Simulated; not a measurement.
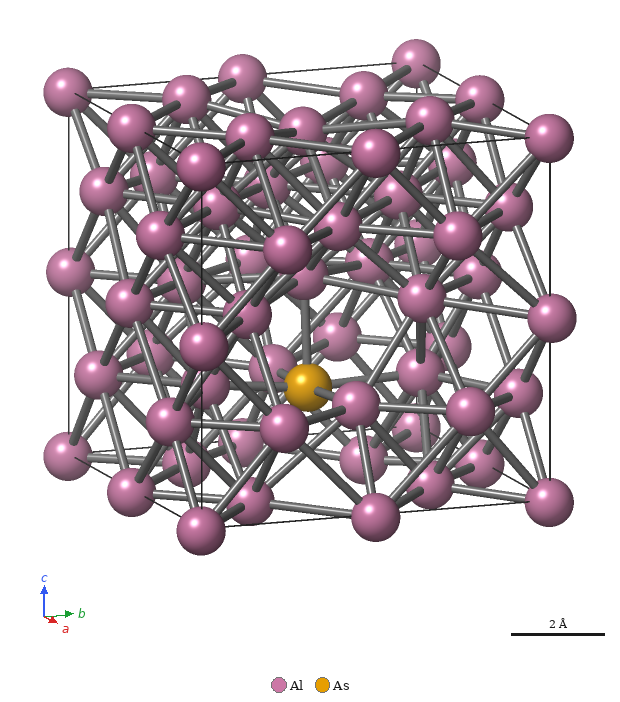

The starting structure (ball-and-stick view of the cell of the calculation, seen slightly off an axis). An atom can appear more than once, as a periodic image.

Run report: Al32As, molecular dynamics (part 1 of 3)

The run: molecular dynamics of Al32As (defect cell, 33 atoms in the cell). Method and program: DFT PBE, scalar-relativistic, plane waves, PAW, PAW set soft_1, no spin polarisation.

One setting was made poor on purpose. It belongs to a series of runs on one base structure; here: dynamics from the last frame of the run before.

Input:
```yaml
accuracy: low
crystal:
  lattice:
    - [8.1, 0.0, 0.0]
    - [0.0, 8.1, 0.0]
    - [0.0, 0.0, 8.1]
  atoms:
    - { symbol: Al, position: [0.50843209, -0.01364816, -0.00016419] }
    - { symbol: Al, position: [0.73162376, 0.24119987, 0.00054534] }
    - { symbol: Al, position: [0.76230872, 0.00024001, 0.24468402] }
    - { symbol: Al, position: [-0.01562514, 0.00390571, -0.00982345] }
    - { symbol: Al, position: [0.25894057, 0.23987031, 0.00828869] }
    - { symbol: Al, position: [0.4928801, 0.48440937, -0.05015826] }
    - { symbol: Al, position: [0.76852495, 0.74390821, 0.015106] }
    - { symbol: Al, position: [0.23366641, -0.00311549, 0.26502048] }
    - { symbol: Al, position: [0.50725938, 0.19882835, 0.27811887] }
    - { symbol: Al, position: [0.80520444, 0.51844626, 0.25758042] }
    - { symbol: Al, position: [0.49300512, -0.01278802, 0.51626662] }
    - { symbol: Al, position: [0.73364554, 0.23233726, 0.51517334] }
    - { symbol: Al, position: [0.75245033, -0.02429462, 0.75667001] }
    - { symbol: Al, position: [0.01414728, 0.49407057, -0.00483156] }
    - { symbol: Al, position: [0.25946539, 0.74877796, -0.02119418] }
    - { symbol: Al, position: [-0.01122969, 0.24112818, 0.2542859] }
    - { symbol: Al, position: [0.20389281, 0.50918425, 0.23623774] }
    - { symbol: Al, position: [0.50273186, 0.81752298, 0.26233286] }
    - { symbol: Al, position: [-0.01197504, 0.01031936, 0.49624732] }
    - { symbol: Al, position: [0.23734625, 0.23397571, 0.50486392] }
    - { symbol: Al, position: [0.47775788, 0.49321136, 0.54927964] }
    - { symbol: Al, position: [0.75585546, 0.72606433, 0.52555637] }
    - { symbol: Al, position: [0.23685321, 0.01084685, 0.76925324] }
    - { symbol: Al, position: [0.50569229, 0.23422891, 0.76766662] }
    - { symbol: Al, position: [0.76243167, 0.48217071, 0.74364401] }
    - { symbol: Al, position: [-0.01091512, 0.77582851, 0.25839695] }
    - { symbol: Al, position: [0.03227362, 0.50913577, 0.50283793] }
    - { symbol: Al, position: [0.23909337, 0.77257322, 0.51404037] }
    - { symbol: Al, position: [0.00543157, 0.24435451, 0.74755856] }
    - { symbol: Al, position: [0.2263805, 0.48356283, 0.75000108] }
    - { symbol: Al, position: [0.50429761, 0.75394362, 0.75589114] }
    - { symbol: Al, position: [-0.00508651, 0.73722178, 0.74542975] }
    - { symbol: As, position: [0.49626832, 0.49707599, 0.24579861] }
basis:
  ecutwfc: 420.0
kpoints:
  mp_grid: { grid: [2, 2, 2] }
hamiltonian:
  xc: pbe
  pseudopotentials: { kind: paw, paw: { folder: soft_1 } }
scf:
  occupations: { method: fermi_dirac, width: 0.05 }
  lower_state_search: "off"
  max_iter: 70
md:
  timestep: 2
  n_steps: 200
  ensemble: nvt_nose_hoover
  temperature: 840.0
  initial_velocities: maxwell_boltzmann
  seed: 653898
  nose_hoover: { tau: 5.0, chain_length: 1 }
```

Hardware: 2 threads of Intel Xeon @ 2.50GHz (Skylake/Cascade Lake), 32 GiB of memory available, shared host.

Run as:
```bash
dft run input.yaml --threads 2 --pin off --max-ram 5120MiB --backend cpu --events-out ev --progress --plain --runs-dir out
```

What the program printed:
```
Warning: md: disabling space-group detection — thermal motion breaks the input geometry's symmetry, so no spatial operation reduces the k-mesh or symmetrises the density; time reversal is kept, so that k and −k are solved as one point where they differ and the mesh holds both, and exact exchange and, on two spinor components, a DFT+U term hold to it where the run has them: on two components no moment then forms, and a state that bears one, which a typed moment (crystal.atoms[].spin; refused beside efield: under a hybrid functional) reaches, can lie lower, under hf by electronvolts; crystal.symmetry.detect: false (a key that needs symmetry detection or time reversal refuses this as the deck is read) with time_reversal: false beside it drops time reversal too
Engine: dft, x86_64-unknown-linux-gnu
Pseudopotentials: kind: paw
Pseudopotential: Al, paw, valence charge 3, recommended cutoff 420 eV (normal), [file]
Pseudopotential: As, paw, valence charge 15, recommended cutoff 420 eV (normal), [file]
Functional definition: PBE
  parameter kappa = 0.804
  parameter beta = 0.06672455060314922
  exchange = pbe_x(kappa = kappa, mu = beta*pi^2/3)
  correlation = pbe_c(beta = beta)
Crystal: 33 atoms, lattice volume = 531.441 Å³
Basis set: ecut = 420 eV, 10395 PW (Γ), exchange–correlation on 120×120×120 points (8 copies of the dense FFT grid, shifted against one another)
Bands: 89, of which v1, the nominal top of the filled ones, is band 56 counted from 1 (55 counted from 0)
Symmetry: 1 space group operations
k-points: 8
Non-local potential: Al, projectors of the file, l = 0: 2, l = 1: 2, l = 2: 1
Non-local potential: As, projectors of the file, l = 0: 2, l = 1: 2, l = 2: 3, l = 3: 1
PAW form: soft (Blöchl's): semilocal exchange-correlation on the pseudo side does not see the compensation charge
PAW one-centre angular grid: Al, 110 points (default); XC on 64 Gauss nodes
PAW one-centre angular grid: As, 590 points (default); XC on 64 Gauss nodes
Initial density: superposition of atomic densities (chi_scale 0.1, normalization cell, long waves kept (reshape's long-wave potential 0.22 eV rms))
Initial wavefunctions: pseudopotential atomic-orbital guess
Functional: x = pbe(κ = 0.804, μ = 0.2195149727645171), c = pbe(β = 0.06672455060314922)
SCF iter   1: F=—  HF=-22058.915188 eV  |F-HF|=—  |Δ(HF+E_count)|=         —  Δρ=3.41e-2  dr2=2.99e1  ethr=3.10e-3  ⟨swp⟩=5.5  Hψ=3256  notcnv=0  defer=49
preconditioner: auto → Kerker (q_TF=auto, 2.102 Å⁻¹)  [metal: Δε(μ)=0.035 eV  Ē_g=7.041 eV  σ=0.050 eV  W_gap=0.17  n_scr=80 (ndim 8)  ℏωp=16.2 eV  f_vac=0.000  D(μ)=12.42/eV (n_scr^D=80)]
SCF iter   2: F=—  HF=-22055.161582 eV  |F-HF|=—  |Δ(HF+E_count)|=    3.75e0  Δρ=2.01e-2  dr2=8.88e0  ethr=3.10e-3  ⟨swp⟩=3.0  Hψ=1427  notcnv=0  defer=151
SCF iter   3: F=—  HF=-22053.339305 eV  |F-HF|=—  |Δ(HF+E_count)|=    1.82e0  Δρ=3.81e-3  dr2=1.18e-1  ethr=3.10e-3  ⟨swp⟩=3.2  Hψ=1381  notcnv=0  defer=152
SCF iter   4: F=—  HF=-22053.239394 eV  |F-HF|=—  |Δ(HF+E_count)|=   9.99e-2  Δρ=1.90e-3  dr2=2.55e-2  ethr=1.07e-4  ⟨swp⟩=3.1  Hψ=1394  notcnv=0  defer=152
SCF iter   5: F=—  HF=-22053.232259 eV  |F-HF|=—  |Δ(HF+E_count)|=   7.14e-3  Δρ=4.05e-4  dr2=9.95e-4  ethr=2.30e-5  ⟨swp⟩=2.0  Hψ=902  notcnv=0  defer=152
SCF iter   6: F=—  HF=-22053.231917 eV  |F-HF|=—  |Δ(HF+E_count)|=   3.42e-4  Δρ=6.14e-5  dr2=2.28e-5  ethr=8.96e-7  ⟨swp⟩=2.2  Hψ=964  notcnv=0  defer=152
SCF iter   7: F=—  HF=-22053.231833 eV  |F-HF|=—  |Δ(HF+E_count)|=   8.39e-5  Δρ=1.09e-5  dr2=7.42e-7  ethr=2.05e-8  ⟨swp⟩=2.0  Hψ=1065  notcnv=0  defer=152
SCF iter   8: F=-22053.231832 eV  HF=-22053.231832 eV  |F-HF|=1.22e-8  |Δ(HF+E_count)|=   3.39e-7  Δρ=2.20e-6  dr2=2.63e-8  ethr=2.97e-11  ⟨swp⟩=3.0  Hψ=2350  notcnv=0
SCF 1 converged in 8 iterations: F = -22053.231832 eV  dr2 = 2.63e-8
  greatest PAW one-centre occupation: 0.999 electrons in one spin orbital (limit 2), on the As atom at site 32 (counted from 0), in its partial waves of l = 2
md step     0: t =     0.00 fs  T =   840.0 K  F+E_penalty+E_count = -22053.23183242 eV  E_kin = 3.474509 eV  conserved = -22049.75732364 eV  (8 SCF iters)
Initial density: handed on by an earlier stage of this run
Initial wavefunctions: those handed on with the density
iter 1 solved again at ethr=2.09e-5 eV; its pass at ethr=3.10e-3 eV (dr2=2.32e-2 eV) is discarded
SCF iter   1: F=—  HF=-22053.191082 eV  |F-HF|=—  |Δ(HF+E_count)|=         —  Δρ=1.05e-3  dr2=2.37e-2  ethr=2.09e-5  ⟨swp⟩=5.0  Hψ=3545  notcnv=0  defer=3
preconditioner: auto → Kerker (q_TF=auto, 2.102 Å⁻¹)  [metal: Δε(μ)=0.035 eV  Ē_g=7.053 eV  σ=0.050 eV  W_gap=0.17  n_scr=80 (ndim 8)  ℏωp=16.2 eV  f_vac=0.000  D(μ)=10.31/eV (n_scr^D=56)]
SCF iter   2: F=—  HF=-22053.187599 eV  |F-HF|=—  |Δ(HF+E_count)|=   3.48e-3  Δρ=6.08e-4  dr2=7.37e-3  ethr=2.09e-5  ⟨swp⟩=1.4  Hψ=718  notcnv=0  defer=2
SCF iter   3: F=—  HF=-22053.186081 eV  |F-HF|=—  |Δ(HF+E_count)|=   1.52e-3  Δρ=6.74e-5  dr2=2.62e-5  ethr=6.64e-6  ⟨swp⟩=2.8  Hψ=1024  notcnv=0  defer=2
SCF iter   4: F=—  HF=-22053.185999 eV  |F-HF|=—  |Δ(HF+E_count)|=   8.20e-5  Δρ=1.36e-5  dr2=1.16e-6  ethr=2.36e-8  ⟨swp⟩=2.0  Hψ=1170  notcnv=0  defer=2
SCF iter   5: F=—  HF=-22053.185998 eV  |F-HF|=—  |Δ(HF+E_count)|=   2.72e-7  Δρ=4.86e-6  dr2=1.65e-7  ethr=1.05e-9  ⟨swp⟩=2.0  Hψ=1125  notcnv=0  defer=2
SCF iter   6: F=-22053.185998 eV  HF=-22053.185998 eV  |F-HF|=1.16e-8  |Δ(HF+E_count)|=   2.31e-7  Δρ=1.60e-6  dr2=1.69e-8  ethr=2.97e-11  ⟨swp⟩=4.0  Hψ=2101  notcnv=0
SCF 2 converged in 6 iterations: F = -22053.185998 eV  dr2 = 1.69e-8
md step     1: t =     2.00 fs  T =   829.4 K  F+E_penalty+E_count = -22053.18599812 eV  E_kin = 3.430539 eV  conserved = -22049.75725423 eV  (6 SCF iters)
[... from here on the SCF iterations and repeated set-up lines of each step are left out, up to the last step ...]
SCF 3 converged in 6 iterations: F = -22053.116124 eV  dr2 = 1.83e-8
md step     2: t =     4.00 fs  T =   816.4 K  F+E_penalty+E_count = -22053.11612443 eV  E_kin = 3.376892 eV  conserved = -22049.75710935 eV  (6 SCF iters)
md step     3: t =     6.00 fs  T =   805.4 K  F+E_penalty+E_count = -22053.02435946 eV  E_kin = 3.331355 eV  conserved = -22049.75687909 eV  (7 SCF iters)
md step     4: t =     8.00 fs  T =   800.1 K  F+E_penalty+E_count = -22052.91326108 eV  E_kin = 3.309425 eV  conserved = -22049.75656703 eV  (7 SCF iters)
md step     5: t =    10.00 fs  T =   802.8 K  F+E_penalty+E_count = -22052.78550607 eV  E_kin = 3.320437 eV  conserved = -22049.75618953 eV  (3 SCF iters)
md step     6: t =    12.00 fs  T =   813.6 K  F+E_penalty+E_count = -22052.64377125 eV  E_kin = 3.365359 eV  conserved = -22049.75576160 eV  (3 SCF iters)
md step     7: t =    14.00 fs  T =   830.7 K  F+E_penalty+E_count = -22052.49084877 eV  E_kin = 3.435971 eV  conserved = -22049.75529344 eV  (3 SCF iters)
md step     8: t =    16.00 fs  T =   850.0 K  F+E_penalty+E_count = -22052.32996096 eV  E_kin = 3.515759 eV  conserved = -22049.75480230 eV  (3 SCF iters)
md step     9: t =    18.00 fs  T =   866.4 K  F+E_penalty+E_count = -22052.16511026 eV  E_kin = 3.583580 eV  conserved = -22049.75431025 eV  (3 SCF iters)
md step    10: t =    20.00 fs  T =   875.3 K  F+E_penalty+E_count = -22052.00121416 eV  E_kin = 3.620389 eV  conserved = -22049.75384442 eV  (6 SCF iters)
md step    11: t =    22.00 fs  T =   874.4 K  F+E_penalty+E_count = -22051.84383391 eV  E_kin = 3.616923 eV  conserved = -22049.75343460 eV  (3 SCF iters)
md step    12: t =    24.00 fs  T =   865.0 K  F+E_penalty+E_count = -22051.69848741 eV  E_kin = 3.578007 eV  conserved = -22049.75311501 eV  (3 SCF iters)
md step    13: t =    26.00 fs  T =   851.1 K  F+E_penalty+E_count = -22051.56977470 eV  E_kin = 3.520493 eV  conserved = -22049.75291201 eV  (3 SCF iters)
md step    14: t =    28.00 fs  T =   837.9 K  F+E_penalty+E_count = -22051.46061628 eV  E_kin = 3.466023 eV  conserved = -22049.75283426 eV  (3 SCF iters)
md step    15: t =    30.00 fs  T =   829.9 K  F+E_penalty+E_count = -22051.37181587 eV  E_kin = 3.432873 eV  conserved = -22049.75288348 eV  (3 SCF iters)
md step    16: t =    32.00 fs  T =   829.3 K  F+E_penalty+E_count = -22051.30197418 eV  E_kin = 3.430337 eV  conserved = -22049.75304627 eV  (3 SCF iters)
md step    17: t =    34.00 fs  T =   835.7 K  F+E_penalty+E_count = -22051.24771159 eV  E_kin = 3.456552 eV  conserved = -22049.75329184 eV  (3 SCF iters)
md step    18: t =    36.00 fs  T =   846.0 K  F+E_penalty+E_count = -22051.20419210 eV  E_kin = 3.499445 eV  conserved = -22049.75356938 eV  (3 SCF iters)
md step    19: t =    38.00 fs  T =   856.0 K  F+E_penalty+E_count = -22051.16597473 eV  E_kin = 3.540611 eV  conserved = -22049.75381792 eV  (3 SCF iters)
md step    20: t =    40.00 fs  T =   861.1 K  F+E_penalty+E_count = -22051.12813665 eV  E_kin = 3.561874 eV  conserved = -22049.75398295 eV  (6 SCF iters)
md step    21: t =    42.00 fs  T =   858.9 K  F+E_penalty+E_count = -22051.08740701 eV  E_kin = 3.552734 eV  conserved = -22049.75402065 eV  (3 SCF iters)
md step    22: t =    44.00 fs  T =   849.8 K  F+E_penalty+E_count = -22051.04288878 eV  E_kin = 3.515090 eV  conserved = -22049.75393090 eV  (3 SCF iters)
md step    23: t =    46.00 fs  T =   837.1 K  F+E_penalty+E_count = -22050.99603888 eV  E_kin = 3.462498 eV  conserved = -22049.75374549 eV  (3 SCF iters)
md step    24: t =    48.00 fs  T =   825.5 K  F+E_penalty+E_count = -22050.94991692 eV  E_kin = 3.414414 eV  conserved = -22049.75351027 eV  (3 SCF iters)
md step    25: t =    50.00 fs  T =   819.3 K  F+E_penalty+E_count = -22050.90805914 eV  E_kin = 3.388766 eV  conserved = -22049.75328327 eV  (3 SCF iters)
md step    26: t =    52.00 fs  T =   821.0 K  F+E_penalty+E_count = -22050.87341150 eV  E_kin = 3.396052 eV  conserved = -22049.75311114 eV  (3 SCF iters)
md step    27: t =    54.00 fs  T =   830.7 K  F+E_penalty+E_count = -22050.84761199 eV  E_kin = 3.436098 eV  conserved = -22049.75302169 eV  (3 SCF iters)
md step    28: t =    56.00 fs  T =   845.6 K  F+E_penalty+E_count = -22050.83070228 eV  E_kin = 3.497499 eV  conserved = -22049.75301748 eV  (4 SCF iters)
md step    29: t =    58.00 fs  T =   860.7 K  F+E_penalty+E_count = -22050.82124218 eV  E_kin = 3.560068 eV  conserved = -22049.75308962 eV  (4 SCF iters)
md step    30: t =    60.00 fs  T =   870.6 K  F+E_penalty+E_count = -22050.81676961 eV  E_kin = 3.600946 eV  conserved = -22049.75321764 eV  (6 SCF iters)
md step    31: t =    62.00 fs  T =   871.2 K  F+E_penalty+E_count = -22050.81451748 eV  E_kin = 3.603401 eV  conserved = -22049.75336651 eV  (4 SCF iters)
md step    32: t =    64.00 fs  T =   861.7 K  F+E_penalty+E_count = -22050.81217401 eV  E_kin = 3.564372 eV  conserved = -22049.75350294 eV  (3 SCF iters)
md step    33: t =    66.00 fs  T =   845.2 K  F+E_penalty+E_count = -22050.80834701 eV  E_kin = 3.496039 eV  conserved = -22049.75361788 eV  (3 SCF iters)
md step    34: t =    68.00 fs  T =   826.9 K  F+E_penalty+E_count = -22050.80254189 eV  E_kin = 3.420425 eV  conserved = -22049.75371018 eV  (3 SCF iters)
md step    35: t =    70.00 fs  T =   812.5 K  F+E_penalty+E_count = -22050.79477942 eV  E_kin = 3.360733 eV  conserved = -22049.75377246 eV  (3 SCF iters)
md step    36: t =    72.00 fs  T =   806.0 K  F+E_penalty+E_count = -22050.78512554 eV  E_kin = 3.334072 eV  conserved = -22049.75380522 eV  (3 SCF iters)
md step    37: t =    74.00 fs  T =   809.3 K  F+E_penalty+E_count = -22050.77334257 eV  E_kin = 3.347537 eV  conserved = -22049.75380676 eV  (3 SCF iters)
md step    38: t =    76.00 fs  T =   821.3 K  F+E_penalty+E_count = -22050.75875189 eV  E_kin = 3.396992 eV  conserved = -22049.75377384 eV  (3 SCF iters)
md step    39: t =    78.00 fs  T =   838.4 K  F+E_penalty+E_count = -22050.74034420 eV  E_kin = 3.467790 eV  conserved = -22049.75370642 eV  (3 SCF iters)
md step    40: t =    80.00 fs  T =   855.3 K  F+E_penalty+E_count = -22050.71714613 eV  E_kin = 3.537926 eV  conserved = -22049.75359898 eV  (7 SCF iters)
md step    41: t =    82.00 fs  T =   866.6 K  F+E_penalty+E_count = -22050.68880786 eV  E_kin = 3.584466 eV  conserved = -22049.75344085 eV  (3 SCF iters)
md step    42: t =    84.00 fs  T =   868.5 K  F+E_penalty+E_count = -22050.65624488 eV  E_kin = 3.592222 eV  conserved = -22049.75322790 eV  (3 SCF iters)
md step    43: t =    86.00 fs  T =   860.8 K  F+E_penalty+E_count = -22050.62203980 eV  E_kin = 3.560599 eV  conserved = -22049.75296358 eV  (3 SCF iters)
md step    44: t =    88.00 fs  T =   847.2 K  F+E_penalty+E_count = -22050.59036162 eV  E_kin = 3.504140 eV  conserved = -22049.75265709 eV  (3 SCF iters)
md step    45: t =    90.00 fs  T =   833.2 K  F+E_penalty+E_count = -22050.56641985 eV  E_kin = 3.446270 eV  conserved = -22049.75233266 eV  (3 SCF iters)
md step    46: t =    92.00 fs  T =   824.5 K  F+E_penalty+E_count = -22050.55570802 eV  E_kin = 3.410230 eV  conserved = -22049.75201963 eV  (3 SCF iters)
md step    47: t =    94.00 fs  T =   824.8 K  F+E_penalty+E_count = -22050.56331272 eV  E_kin = 3.411564 eV  conserved = -22049.75174518 eV  (3 SCF iters)
md step    48: t =    96.00 fs  T =   835.0 K  F+E_penalty+E_count = -22050.59340077 eV  E_kin = 3.453787 eV  conserved = -22049.75153407 eV  (3 SCF iters)
md step    49: t =    98.00 fs  T =   852.7 K  F+E_penalty+E_count = -22050.64884086 eV  E_kin = 3.526922 eV  conserved = -22049.75141161 eV  (3 SCF iters)
md step    50: t =   100.00 fs  T =   872.5 K  F+E_penalty+E_count = -22050.73088661 eV  E_kin = 3.609015 eV  conserved = -22049.75139999 eV  (7 SCF iters)
md step    51: t =   102.00 fs  T =   887.7 K  F+E_penalty+E_count = -22050.83892524 eV  E_kin = 3.671919 eV  conserved = -22049.75151558 eV  (3 SCF iters)
```

Time and hardware: the PBE dynamics run behind this (33 atoms in its input) needed 19 min on 2 threads of Intel Xeon Platinum 8259CL (Skylake/Cascade Lake). The machine was shared, so the time is rough. The program was a development build.
